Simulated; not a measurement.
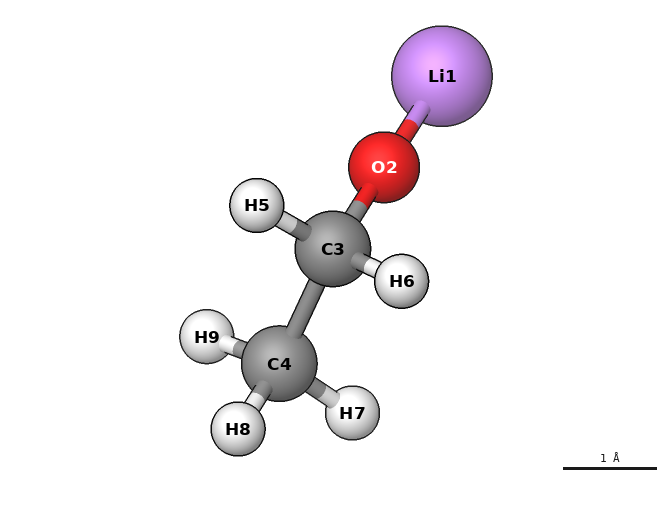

The computed structure is the end point of a PBE-D4/def2-SVP optimisation. No frequency run is at hand to confirm it as a minimum.

Which atoms are bonded, and how long are the bonds?

| bond | length (Å) |
| --- | --- |
| Li1–O2 | 1.581 |
| O2–C3 | 1.372 |
| C3–C4 | 1.536 |
| C3–H5 | 1.127 |
| C3–H6 | 1.127 |
| C4–H7 | 1.111 |
| C4–H8 | 1.111 |
| C4–H9 | 1.111 |

Timing: the calculation behind this (9 atoms in its input) needed 50 s of wall time on 2 threads of Arm Neoverse V1. The host was shared, so the time is rough. The program was a development build.
